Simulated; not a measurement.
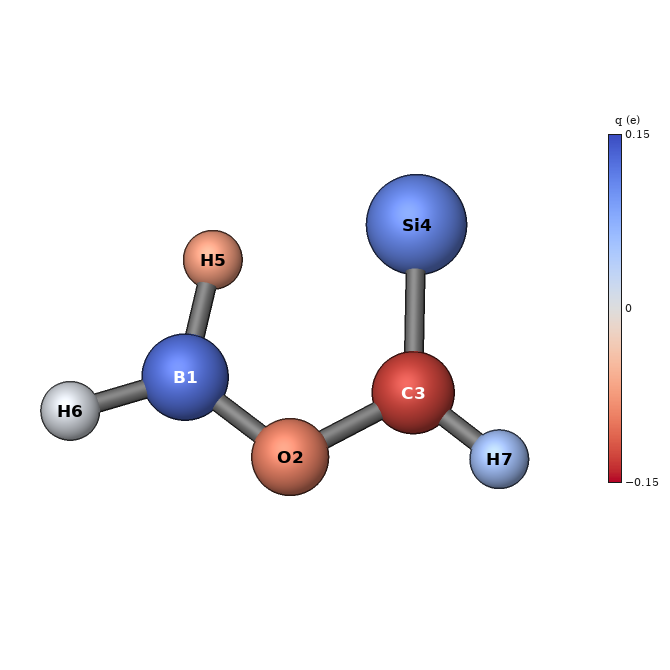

Atoms are coloured by their Mulliken charges. Computed geometry: PBE-D4/def2-SVP optimisation. No frequency run is at hand to confirm it as a minimum. Method: RKS PBE-D4/def2-SVP.

List the Mulliken charges.

```csv
atom,value (e)
B1,0.12
O2,−0.09
C3,−0.13
Si4,0.11
H5,−0.07
H6,0.01
H7,0.05
```

Mulliken values depend strongly on the basis set and can even reverse the polarity of a bond.

The run behind this (7 atoms in its input) needed 13 s of wall time on 2 threads of Arm Neoverse V1. The host was shared with other jobs. The program was a development build.
